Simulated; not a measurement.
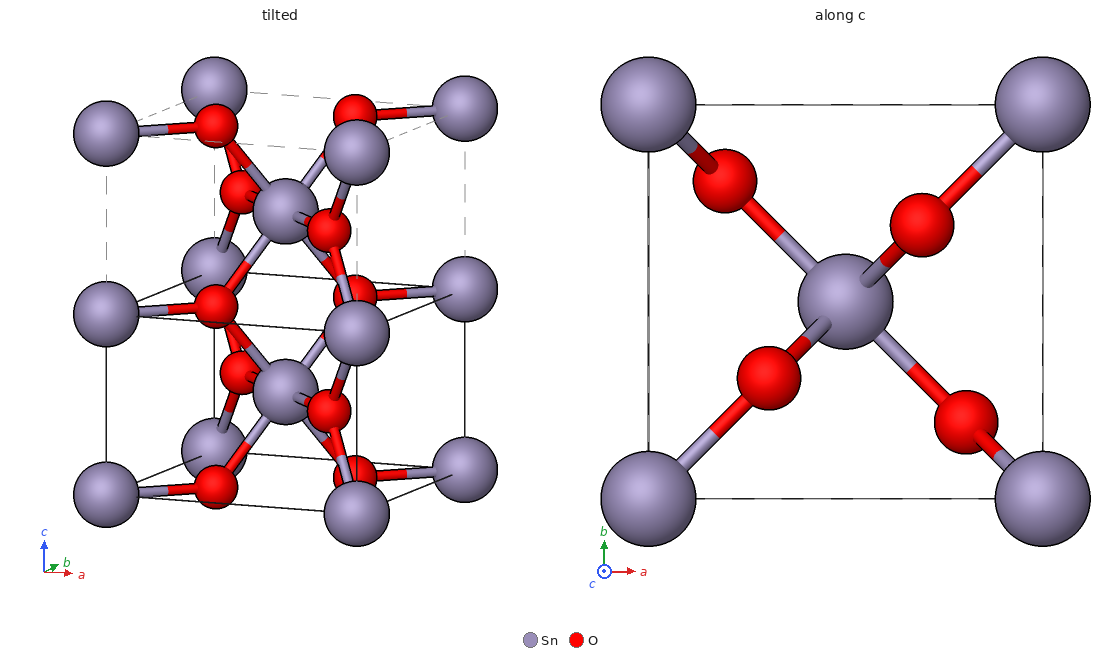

Structure drawing (ball-and-stick), viewed slightly off an axis and along the c axis. Shown are 1×1×2 repeats of the conventional unit cell, one of them outlined in solid lines.

SnO2, space group P4_2/mnm (No. 136), a = 4.76 Å, b = 4.76 Å, c = 3.20 Å, α = 90.00°, β = 90.00°, γ = 90.00°.

Method used: DFT, r2SCAN, plane waves, PAW. It ran with wavefunction cutoff 500 eV, a 4×4×6 k-point grid, no spin polarisation.

### What is the band gap, if any?

A semiconductor at this level, with a gap of 1.77 eV, direct.

### How large is ε∞?

ε∞ averages 4.1.

Starting structure: a structure type filled with these elements by a generator (whether the compound takes this form wasn't checked). Earlier steps of the study may have refined or changed the cell and positions. It was run through an electronic-structure code as a DFT input.

The run behind this (6 atoms in its input) took 45 s of wall time on one NVIDIA H100 GPU, with 2 threads of AMD EPYC 7R13 (Zen 3). The host was shared, and the program was a development build.
